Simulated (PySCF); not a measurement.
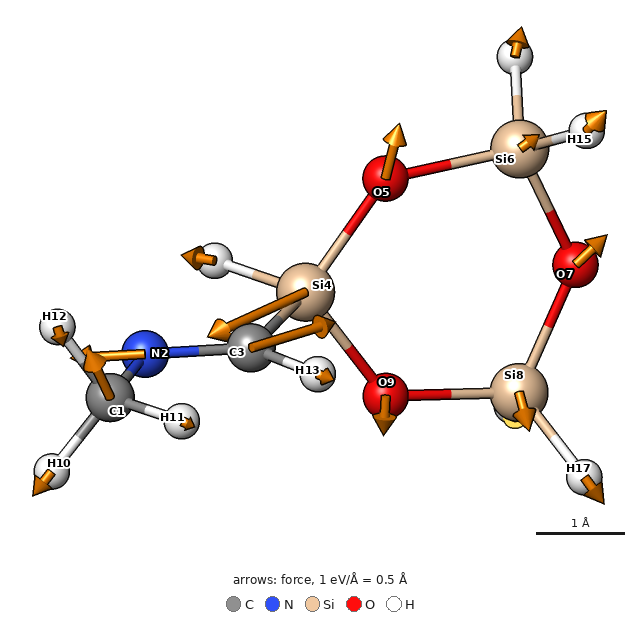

Starting geometry of C2H9NO3Si3 with the computed forces as orange arrows. A ball-and-stick model, seen from a free direction.

The start comes from GFN2-xTB. Its atoms were then displaced at random by about 0.01 Å.

Method: PySCF 2.14.0, density-fitted response routines, PBE0-D3(BJ)/def2-SVP geometry optimisation, gas phase. 

**Is this structure relaxed? If not, where do the atoms go?**

It isn't relaxed: the largest force vector, on a Si atom, is 3.08 eV/Å. The final displacements follow the starting forces only in part (cosine between the two patterns 0.32). An H atom moves most after the best rigid fit: 0.28 Å. Largest moves by element: H 0.28 Å, Si 0.12 Å, C 0.11 Å, O 0.08 Å, N 0.02 Å. Some distances before and after: O–Si 1.605 → 1.667 Å, H–Si 1.430 → 1.486 Å, C–Si 1.927 → 1.873 Å, H–Si 1.450 → 1.486 Å. Among the angles between lasting bonds that change: H–Si–H 120.2° → 111.3°, C–Si–H 115.3° → 110.8°, N–C–Si 122.2° → 117.8°. Over 5 geometry steps the energy falls by 12.0 kcal/mol. Cost: 3 min on 1 thread of Arm Neoverse N1 (shared host).
